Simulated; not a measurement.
Geometry relaxation of MoHS₂ (part 1 of 2)

System: MoHS₂ (slab, 4 atoms in the cell).
Method: DFT PBE+D3(BJ), scalar-relativistic, plane waves, PAW, PAW set soft_1, spin-polarised.

The input holds or restrains some coordinates. Forces given for the steps count only the free coordinates. Figures and captions count atoms from 1; the log counts them from 0 in places.

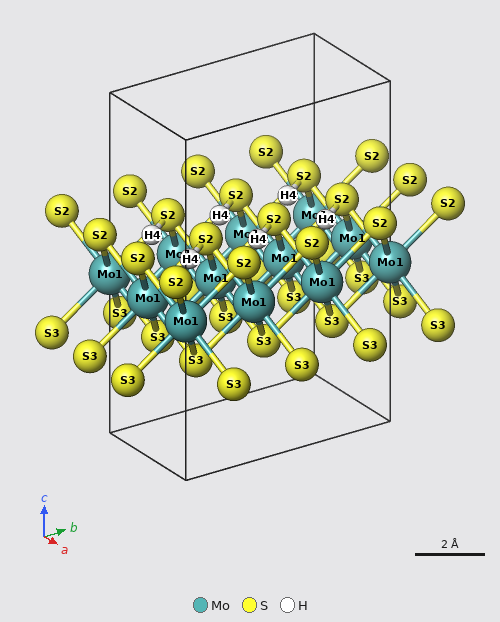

The structure as given in the input (ball-and-stick view of the 2 × 3 repeat of the cell, with the vacuum cut short, seen slightly off an axis; bonded neighbours outside the cell are drawn too; atoms are numbered from 1 in the order of the input). An atom can appear more than once, as a periodic image.

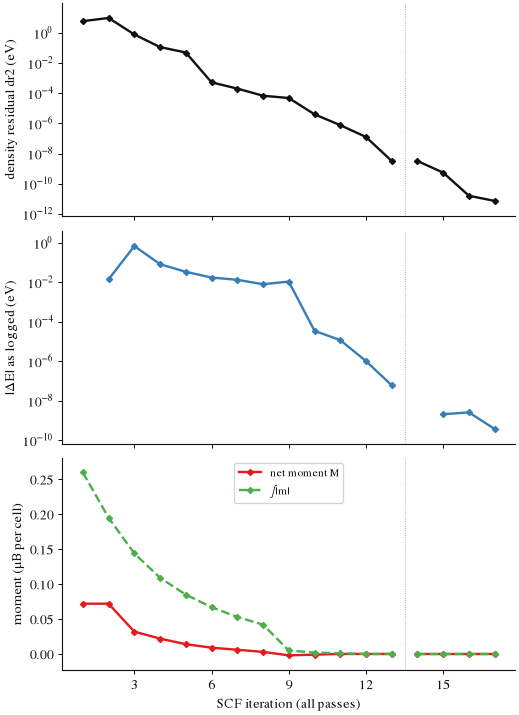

Convergence of the self-consistent field: density residual dr2, size of the energy change and magnetic moment against the SCF iteration. The dotted lines part the SCF passes of the relaxation: geometry steps, rejected trials and re-solves on a re-selected basis. The passes take 13 and 4 iterations. The net moment stays at 0.0 μB per cell, and ∫|m| falls to zero.

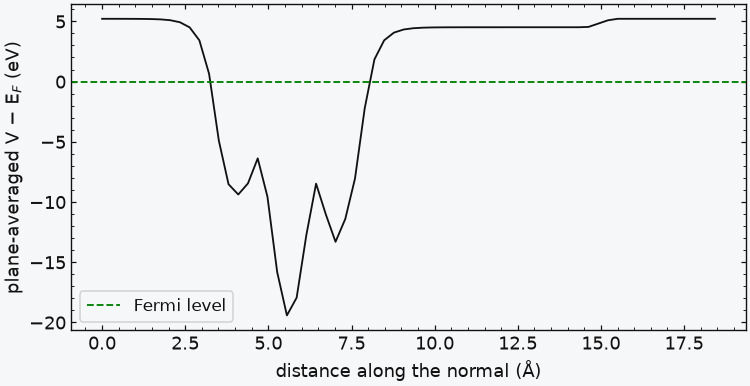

Plane average of the electrostatic potential energy of an electron across the cell, from the Fermi level. The vacuum level lies 4.51 eV above the Fermi level on the upper side and 5.21 eV on the lower.

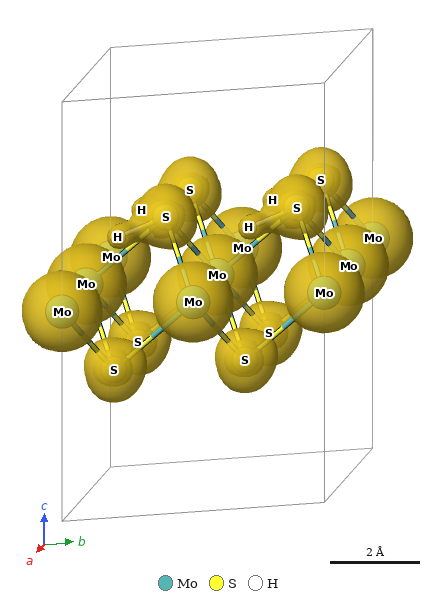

Isosurface of the valence charge density (pseudo) at 1 e/Å³ (yellow), seen slightly off an axis. Sticks mark near contacts. At this value the density breaks into separate islands; it holds about 45 % of the electrons treated as valence (semicore included). It is pinched off along the Mo–S (2.42 Å) contacts. On the grid the lowest density along these lines, outside the cores, is 1.2 e/Å³ (S–H, 1.41 Å) and 0.57 e/Å³ (Mo–S, 2.42 Å). The fields are those of the smooth PAW valence density.

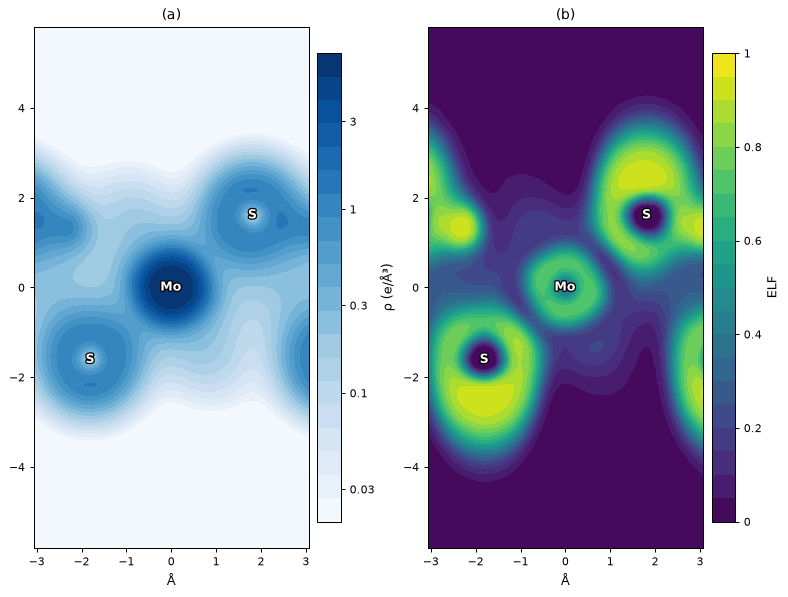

(a) valence charge density (pseudo); (b) ELF on the (110) plane of the calculation cell, a cut from vacuum to vacuum. Mo–S (2.42 Å): the density is about 0.58 e/Å³ at the midpoint; the ELF is about 0.45 at the midpoint. The density dies away to nearly zero in the vacuum. The strong features right at Mo lie inside the PAW spheres (semicore, d or f shells) and say nothing about bonding.

The input that produced these results follows, with the program's output.

The input:
```yaml
crystal:
  lattice:
    - [3.1348195697, 0.0, 0.0]
    - [-1.5674097849, 2.7148333837, 0.0]
    - [0.0, 0.0, 18.7189726581]
  atoms:
    - { symbol: Mo, position: [0.0, 0.0, 0.2996684931] }
    - { symbol: S, position: [0.3333333333, 0.6666666667, 0.3856500455] }
    - { symbol: S, position: [0.6666666667, 0.3333333333, 0.2136869407] }
    - { symbol: H, position: [0.5, 1.3333333333, 0.3706781594], spin: 1.0 }
basis:
  ecutwfc: 420
kpoints:
  mp_grid: { grid: [9, 9, 1] }
hamiltonian:
  xc: pbe
  pseudopotentials: { kind: paw, paw: { folder: soft_1 } }
  dispersion: d3bj
scf:
  occupations: { method: gaussian, width: 0.1 }
output:
  forces: true
  eigenvalues: true
  populations: true
  write_density: true
  write_potential: true
  elf: true
  volumetric_format: npy
magnetization:
  spin_polarized: true
relax:
  adjacent_minimum: "off"
  f_tol: 0.025
  max_steps: 16
  constraints: [{ sites: [0, 1, 2] }, { sites: [3], fix: xy }]
efield:
  axis: 3
  dipole_correction: true
  ramp_width: 0.04
```

Run as:
```bash
dft run input.yaml --threads 1 --pin off --max-ram 3072MiB --backend cpu --events-out ev --progress --plain --runs-dir out
```

Log:
```
Engine: dft, x86_64-unknown-linux-gnu
Pseudopotentials: kind: paw
Pseudopotential: Mo, paw, valence charge 14, recommended cutoff 420 eV (normal), [file]
Pseudopotential: S, paw, valence charge 6, recommended cutoff 420 eV (normal), [file]
Pseudopotential: H, paw, valence charge 1, recommended cutoff 420 eV (normal), [file]
Functional definition: PBE
  parameter kappa = 0.804
  parameter beta = 0.06672455060314922
  exchange = pbe_x(kappa = kappa, mu = beta*pi^2/3)
  correlation = pbe_c(beta = beta)
Crystal: 4 atoms, lattice volume = 159.308 Å³
Basis set: ecut = 420 eV, 3075 PW (Γ), exchange–correlation on 48×48×256 points (8 copies of the dense FFT grid, shifted against one another)
Bands: 18, of which v1, the nominal top of the filled ones, is band 14 counted from 1 (13 counted from 0)
Symmetry: 1 space group operations
k-points: 41 of 81 (time reversal used)
Non-local potential: Mo, projectors of the file, l = 0: 3, l = 1: 2, l = 2: 2, l = 3: 1
Non-local potential: S, projectors of the file, l = 0: 2, l = 1: 2, l = 2: 1
Non-local potential: H, projectors of the file, l = 0: 2, l = 1: 1
PAW form: soft (Blöchl's): semilocal exchange-correlation on the pseudo side does not see the compensation charge
PAW one-centre angular grid: Mo, 590 points (default); XC on 64 Gauss nodes
PAW one-centre angular grid: S, 110 points (default); XC on 64 Gauss nodes
PAW one-centre angular grid: H, 110 points (default); XC on 64 Gauss nodes
Initial density: superposition of atomic densities (neutral atoms: chi_scale 0, normalization atom)
Starting moments: Σ|m| = 1 μB on 1 of 4 sites
Initial wavefunctions: pseudopotential atomic-orbital guess
Functional: x = pbe(κ = 0.804, μ = 0.2195149727645171), c = pbe(β = 0.06672455060314922)
```

The PBE+D3(BJ) relaxation behind this (4 atoms in its input) took 83 s on one thread of Intel Xeon Platinum 8259CL (Skylake/Cascade Lake), with a peak memory of 0.57 GiB. The host was shared, and the program was a development build.
